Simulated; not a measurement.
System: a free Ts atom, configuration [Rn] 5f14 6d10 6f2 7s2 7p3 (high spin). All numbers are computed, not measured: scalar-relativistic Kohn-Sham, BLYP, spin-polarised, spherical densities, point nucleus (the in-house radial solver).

Wanted: the electron density ρ(r) on a logarithmic scale.

The density falls from 2.0×10⁷ electrons/bohr³ at the inner end (r = 0.00043 bohr) to 0.001 at r = 4.61 bohr, a common measure of the size of an atom or ion. The highest occupied orbital, 6f up (⟨r⟩ = 9.16 bohr, −0.394 eV), is also the most diffuse and sets the fall-off far out: over the last part drawn ln ρ falls by 0.40 per bohr, against 2√(−2ε) = 0.34 for the pure exponential. The steps in the slope mark the shells; the radial density has its minima at 0.011, 0.051, 0.14, 0.37 and 6.3 bohr.

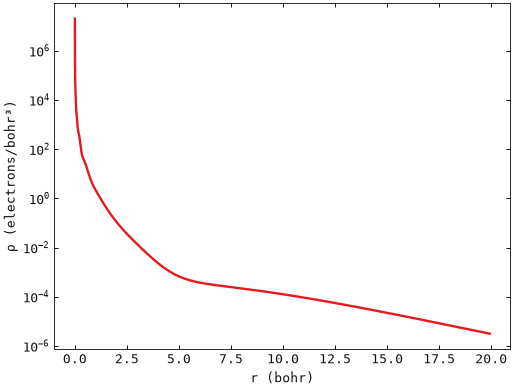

Cost: the run behind this took 0.48 s of wall time on one thread of Arm Neoverse V2. The host was shared with other jobs, which can slow a run.
